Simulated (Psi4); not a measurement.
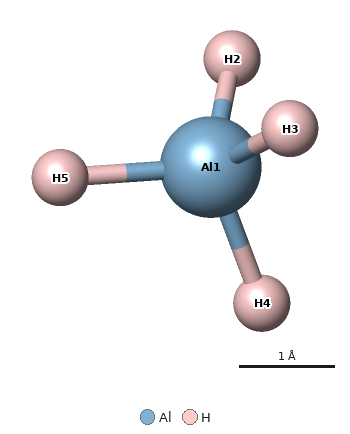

*The structure as given in the input (ball-and-stick view, seen at a tilt; atoms are numbered from 1 in the order of the input). Sticks mark near contacts.*

Bond lengths as drawn: Al–H 1.63 Å.

## AlH₄ (charge −1): excited-state calculation

- system: AlH₄, charge −1, SMILES [H][Al-]([H])([H])[H]
- method: TDDFT (BLYP)/def2-SVPD, RKS, ZORA (Psi4 1.11)

The run did not end well. The geometry comes from this level: GFN2-xTB.

The input (run.py)
```python
import psi4

psi4.set_memory(1600000000)
psi4.set_num_threads(1)
psi4.set_output_file('output.dat', False)

molecule = psi4.geometry("""
-1 1
Al
H 1 1.627245
H 1 1.628289 2 109.34962
H 1 1.627879 2 109.44175 3 -119.7145
H 1 1.628243 2 109.58748 3 120.04885
units angstrom
symmetry c1
""")

psi4.set_options({
    'basis': 'def2-SVPD',
    'save_jk': True,
    'maxiter': 2,
    'fail_on_maxiter': False,
    'relativistic': 'zora',
})

from psi4.driver.procrouting.response.scf_response import tdscf_excitations
e_tot, wfn = psi4.energy("blyp", molecule=molecule, return_wfn=True)
states = tdscf_excitations(wfn, states=6, tda=False)
for k, s in enumerate(states, 1):
    print(f"root {k}: {s['EXCITATION ENERGY'] * 27.211386:.4f} eV  f = {s['OSCILLATOR STRENGTH (LEN)']:.4f}  {s['SYMMETRY']}")
print(f'total energy {e_tot:.8f} hartree = {e_tot * 27.211386:.5f} eV')
```

Run as:
```bash
python run.py
```

Output
```
Psi4 1.11 release

Relativistic analytic gradients are not implemented yet, re-routing to finite differences.

   => Loading Basis Set <=

    Name: DEF2-SVPD
    Role: ORBITAL
    Keyword: BASIS

         ---------------------------------------------------------
                                   SCF
                              RKS Reference
                        1 Threads,   1525 MiB Core
         ---------------------------------------------------------

  ==> Geometry <==

    Molecular point group: c1
    Full point group: C1

    Geometry (in Angstrom), charge = -1, multiplicity = 1:

       Center              X                  Y                   Z               Mass
    ------------   -----------------  -----------------  -----------------  -----------------
         AL           0.000174289919    -0.000236500206    -0.000001398666    26.981538530000
         H            0.000174289919    -0.000236500206     1.627243601334     1.007825032230
         H            0.000174289919     1.536077556005    -0.539505048524     1.007825032230
         H           -1.333032895708    -0.761131686792    -0.541838231914     1.007825032230
         H            1.328018218085    -0.768377774526    -0.545862875752     1.007825032230

  Running in c1 symmetry.

  Rotational constants: A =      2.37033  B =      2.36588  C =      2.36450 [cm^-1]
  Rotational constants: A =  71060.68579  B =  70927.34101  C =  70885.77898 [MHz]
  Nuclear repulsion =   18.097725914209153

  Charge       = -1
  Multiplicity = 1
  Electrons    = 18
  Nalpha       = 9
  Nbeta        = 9

  ==> Algorithm <==

  SCF Algorithm Type is DF.
  DIIS enabled.
  MOM disabled.
  Fractional occupation disabled.
  Guess Type is SAD.
  Energy threshold   = 1.00e-06
  Density threshold  = 1.00e-06
  Integral threshold = 1.00e-12

  ==> Primary Basis <==

  Basis Set: DEF2-SVPD
    Blend: DEF2-SVPD
    Number of shells: 26
    Number of basis functions: 56
    Number of Cartesian functions: 58
    Spherical Harmonics?: true
    Max angular momentum: 2

  ==> DFT Potential <==

   => LibXC <=

    Version 7.1.2

   => Composite Functional: BLYP <=

    BLYP GGA Exchange-Correlation Functional

    Deriv               =              1
    GGA                 =           TRUE
    Meta                =          FALSE

    Exchange Hybrid     =          FALSE
    MP2 Hybrid          =          FALSE

   => Exchange Functionals <=

    1.0000     XC_GGA_X_B88

   => Correlation Functionals <=

    1.0000     XC_GGA_C_LYP

   => LibXC Density Thresholds  <==

    XC_GGA_C_LYP:  1.00E-14
    XC_GGA_X_B88:  1.00E-15

   => Molecular Quadrature <=

    Radial Scheme          =       TREUTLER
    Pruning Scheme         =           NONE
    Nuclear Scheme         =       TREUTLER

    Blocking Scheme        =         OCTREE
    BS radius alpha        =              1
    Pruning alpha          =              1
    Radial Points          =             75
    Spherical Points       =            302
    Total Points           =         110399
    Total Blocks           =            878
    Max Points             =            256
    Max Functions          =             56
    Weights Tolerance      =       1.00E-15

   => Loading Basis Set <=

    Name: (DEF2-SVPD AUX)
    Role: JKFIT
    Keyword: DF_BASIS_SCF

  ==> Integral Setup <==

  DFHelper Memory: AOs need 0.006 GiB; user supplied 0.944 GiB.
  SCF_SUBTYPE=INCORE selected. In-core MEM_DF algorithm will be used.
  Using in-core AOs.

  ==> MemDFJK: Density-Fitted J/K Matrices <==

    J tasked:                   Yes
    K tasked:                    No
    wK tasked:                   No
    Memory [MiB]:               966
    Algorithm:                 Core
    Schwarz Cutoff:           1E-12
    Mask sparsity (%):       0.0000
    Fitting Condition:        1E-10

   => Auxiliary Basis Set <=

  Basis Set: (DEF2-SVPD AUX)
    Blend: DEF2-UNIVERSAL-JKFIT
    Number of shells: 62
    Number of basis functions: 200
    Number of Cartesian functions: 235
    Spherical Harmonics?: true
    Max angular momentum: 4

  Cached 100.0% of DFT collocation blocks in 0.174 [GiB].

 OEINTS: Using relativistic (ZORA) kinetic integrals.

        ____  ____  ___  ___
       /_  / / __ \/ _ \/ _ |
        / /_/ /_/ / , _/ __ |
       /___/\____/_/|_/_/ |_|
      ========================

  ==> ZORA Details <==
    Total number of grid points: 1241815
    Total number of batches: 8277
    Using 1 thread(s)

  Minimum eigenvalue in the overlap matrix is 1.9839488881E-03.
  Reciprocal condition number of the overlap matrix is 3.4349257666E-04.
    Using symmetric orthogonalization.

  ==> Pre-Iterations <==

  SCF Guess: Superposition of Atomic Densities via on-the-fly atomic UHF (no occupation information).

   -------------------------
    Irrep   Nso     Nmo
   -------------------------
     A         56      56
   -------------------------
    Total      56      56
   -------------------------

  ==> Iterations <==

                           Total Energy        Delta E     RMS |[F,P]|

   @DF-RKS iter SAD:  -244.92740228011812   -2.44927e+02   0.00000e+00
   @DF-RKS iter   1:  -245.28110464027105   -3.53702e-01   5.68608e-03 ADIIS/DIIS
   @DF-RKS iter   2:  -245.31359577661928   -3.24911e-02   5.06811e-03 ADIIS/DIIS

PsiException: Could not converge SCF iterations in 2 iterations.

  Energy and/or wave function did not converge, but proceeding anyway.

  ==> Post-Iterations <==

   Electrons on quadrature grid:
      Ntotal   =   17.9999993861 ; deviation = -6.139e-07

    Orbital Energies [Eh]
    ---------------------

    Doubly Occupied:

       1A    -55.478366     2A     -3.721692     3A     -2.316812
       4A     -2.316802     5A     -2.316791     6A     -0.161340
       7A     -0.039604     8A     -0.039444     9A     -0.039257

    Virtual:

      10A      0.141017    11A      0.200080    12A      0.200194
      13A      0.200306    14A      0.221538    15A      0.221544
      16A      0.278970    17A      0.279021    18A      0.279108
      19A      0.292089    20A      0.352496    21A      0.352558
      22A      0.352594    23A      0.366951    24A      0.417371
      25A      0.417407    26A      0.425576    27A      0.425651
      28A      0.425844    29A      0.542547    30A      0.542594
      31A      0.542614    32A      0.581794    33A      0.664652
      34A      0.665020    35A      0.665475    36A      0.830337
      37A      0.830484    38A      0.830686    39A      0.852613
      40A      0.852675    41A      1.029763    42A      1.109926
      43A      1.110201    44A      1.110391    45A      1.797806
      46A      1.797932    47A      1.797989    48A      1.914235
      49A      1.914581    50A      1.915286    51A      1.979522
      52A      1.979653    53A      2.025638    54A      2.295688
      55A      2.296194    56A      2.296524

    Final Occupation by Irrep:
              A
    DOCC [     9 ]
    NA   [     9 ]
    NB   [     9 ]

  @DF-RKS Final Energy:  -245.31359577661928

   => Energetics <=

    Nuclear Repulsion Energy =             18.0977259142091533
    One-Electron Energy =                -376.8251174967874704
    Two-Electron Energy =                 133.4047140995762959
    DFT Exchange-Correlation Energy =     -19.9909182936172662
    Empirical Dispersion Energy =           0.0000000000000000
    VV10 Nonlocal Energy =                  0.0000000000000000
    Total Energy =                       -245.3135957766192803

Computation Completed

Properties will be evaluated at   0.000000,   0.000000,   0.000000 [a0]

Properties computed using the SCF density matrix

 Multipole Moments:

 ------------------------------------------------------------------------------------
     Multipole            Electronic (a.u.)      Nuclear  (a.u.)        Total (a.u.)
 ------------------------------------------------------------------------------------

 L = 1.  Multiply by 2.5417464519 to convert [e a0] to [Debye]
 Dipole X            :          0.0082174           -0.0045360            0.0036815
 Dipole Y            :         -0.0113180            0.0061550           -0.0051630
 Dipole Z            :          0.0001742            0.0000364            0.0002106
 Magnitude           :                                                    0.0063446

 ------------------------------------------------------------------------------------

	total time  =          8 seconds =       0.13 minutes

******************************************************************************************
**********                               WARNING                                **********
**********       The names of excited state variables changed between 1.5       **********
**********     and 1.6. For a quick solution, remove the symmetry specifier     **********
**********   from the variable name. For full details, see 'Notes on Psivars'   **********
**********                        in the documentation.                         **********
******************************************************************************************

         ---------------------------------------------------------
                         TDSCF excitation energies
         ---------------------------------------------------------

  ==> Options <==

     Residual threshold  : 1.0000e-04
     Initial guess       : denominators
     Reference           : RHF
     Solver type         : RPA (Hamiltonian)

  ==> Requested Excitations <==

      6 singlet states with A symmetry

  ==> Seeking the lowest 6 singlet states with A symmetry

                        Generalized Hamiltonian Solver

  ==> Options <==

    Max number of iterations        = 60
    Eigenvector tolerance           = 1.0000e-04
    Max number of expansion vectors = 1200

  => Iterations <=
                              Max[D[value]]     Max[|R|]   # vectors
  HamiltonianSolver iter   1:   2.40375e-01  3.06522e-02     24
  HamiltonianSolver iter   2:   5.47272e-04  1.35059e-02     30
  HamiltonianSolver iter   3:   2.83234e-05  4.14718e-03     42
  HamiltonianSolver iter   4:   3.81899e-06  1.35214e-03     54
  HamiltonianSolver iter   5:   4.60419e-07  2.86814e-04     66
  HamiltonianSolver iter   6:   2.08876e-08  8.34645e-05     78      Converged

******************************************************************************************
**********                               WARNING                                **********
**********  Length-gauge rotatory strengths are **NOT** gauge-origin invariant  **********
******************************************************************************************

                                    Excitation Energy         Total Energy        Oscillator Strength             Rotatory Strength
     #   Sym: GS->ES (Trans)        au              eV              au          au (length)    au (velocity)    au (length)    au (velocity)
    ---- -------------------- --------------- --------------- --------------- --------------- --------------- --------------- ---------------
     1        A->A (1 A)       0.18201         4.95274        -245.13159       0.0632          0.1068         -0.0000         -0.0000
     2        A->A (1 A)       0.18220         4.95783        -245.13140       0.0632          0.1066         -0.0000         -0.0000
     3        A->A (1 A)       0.18236         4.96222        -245.13124       0.0632          0.1066          0.0000          0.0000
     4        A->A (1 A)       0.23971         6.52296        -245.07388       0.0000          0.0000          0.0000          0.0001
     5        A->A (1 A)       0.23986         6.52688        -245.07374       0.0000          0.0000         -0.0001         -0.0001
     6        A->A (1 A)       0.24001         6.53108        -245.07358       0.0000          0.0000          0.0000          0.0000

Contributing excitations and de-excitations
Only contributions with abs(coeff) > 1.00e-01 will be printed:

Excited State    1 (1 A):   0.18201 au   250.33 nm f = 0.0632
  Sums of squares: Xssq =  1.000227e+00; Yssq =  2.265768e-04; Xssq - Yssq =  1.000000e+00
      9a  ->  10a     0.999049 (99.810%)

Excited State    2 (1 A):   0.18220 au   250.08 nm f = 0.0632
  Sums of squares: Xssq =  1.000226e+00; Yssq =  2.264256e-04; Xssq - Yssq =  1.000000e+00
      8a  ->  10a     0.999050 (99.810%)

Excited State    3 (1 A):   0.18236 au   249.86 nm f = 0.0632
  Sums of squares: Xssq =  1.000226e+00; Yssq =  2.264606e-04; Xssq - Yssq =  1.000000e+00
      7a  ->  10a     0.999048 (99.810%)

Excited State    4 (1 A):   0.23971 au   190.07 nm f = 0.0000
  Sums of squares: Xssq =  1.000089e+00; Yssq =  8.893625e-05; Xssq - Yssq =  1.000000e+00
      8a  ->  11a     0.700621 (49.087%)
      9a  ->  12a     0.711351 (50.602%)

Excited State    5 (1 A):   0.23986 au   189.96 nm f = 0.0000
  Sums of squares: Xssq =  1.000090e+00; Yssq =  8.968694e-05; Xssq - Yssq =  1.000000e+00
      7a  ->  11a    -0.695002 (48.303%)
      9a  ->  13a     0.716983 (51.407%)

Excited State    6 (1 A):   0.24001 au   189.84 nm f = 0.0000
  Sums of squares: Xssq =  1.000090e+00; Yssq =  8.990644e-05; Xssq - Yssq =  1.000000e+00
      7a  ->  12a    -0.699948 (48.993%)
      8a  ->  13a    -0.710011 (50.412%)

******************************************************************************************
**********                               WARNING                                **********
**********       The names of excited state variables changed between 1.5       **********
**********     and 1.6. For a quick solution, remove the symmetry specifier     **********
**********   from the variable name. For full details, see 'Notes on Psivars'   **********
**********                        in the documentation.                         **********
******************************************************************************************
```

What the run reported

```json
{"quantity": "outcome", "value": "not converged"}
{"quantity": "basis functions", "value": "56"}
{"quantity": "hardware", "value": "1 thread of Intel Xeon (Granite Rapids), 192 GiB of memory available, shared host"}
{"quantity": "wall time", "value": "17 s"}
{"quantity": "peak memory", "value": "0.53 GiB"}
```

What went wrong

Some settings of this run were drawn to be unusual or wrong (maxiter set to 2; fail_on_maxiter set to false). The run did not converge: “PsiException: Could not converge SCF iterations in 2 iterations.” Its last values aren't those of a finished run.
